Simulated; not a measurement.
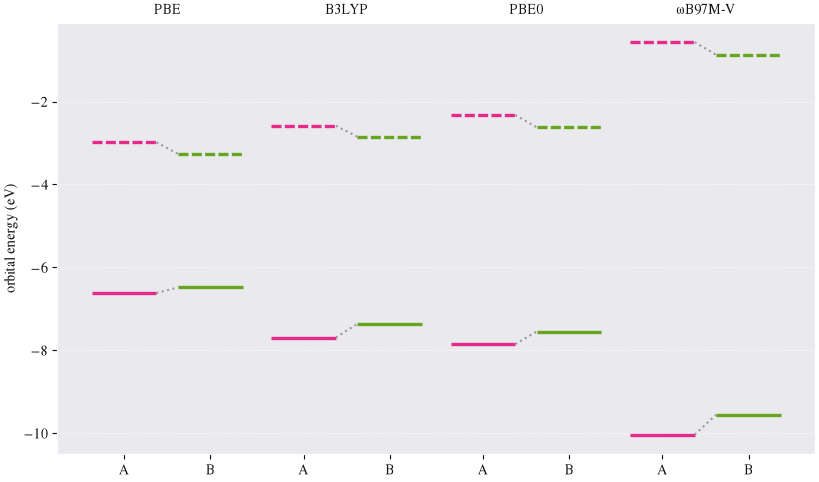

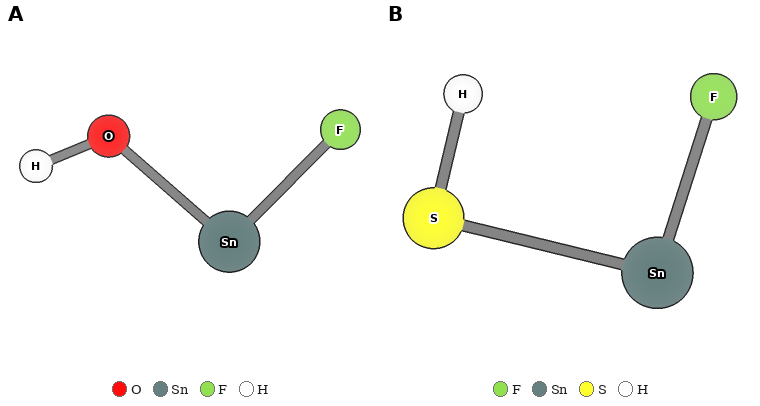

One change: A, SnHOF (SMILES [OH][Sn][F]), becomes B, SnHSF (SMILES [F][Sn][SH]). OH on Sn is replaced by SH. HOMO (solid) and LUMO (dashed) computed in def2-TZVPP at PBE0-D4/def2-TZVP geometries, both minima by their frequencies, gas phase.

**What does the change do to HOMO and LUMO?**

PBE: the HOMO rises by 0.13 eV, the LUMO falls by 0.28 eV, and the separation goes from 3.64 to 3.22 eV. B3LYP: the HOMO rises by 0.33 eV, the LUMO falls by 0.26 eV, and the separation goes from 5.11 to 4.51 eV. PBE0: the HOMO rises by 0.30 eV, the LUMO falls by 0.30 eV, and the separation goes from 5.52 to 4.93 eV. ωB97M-V: the HOMO rises by 0.48 eV, the LUMO falls by 0.31 eV, and the separation goes from 9.47 to 8.68 eV.

**Do the functionals agree on the effect?**

They agree on the direction for both levels; the HOMO shift lies between 0.13 and 0.48 eV and the LUMO shift between −0.31 and −0.26 eV, while the separations themselves differ by up to 5.8 eV between functionals.

Caveats: core potentials past krypton; spin-orbit coupling is left out, and with Sn it can shift these values.
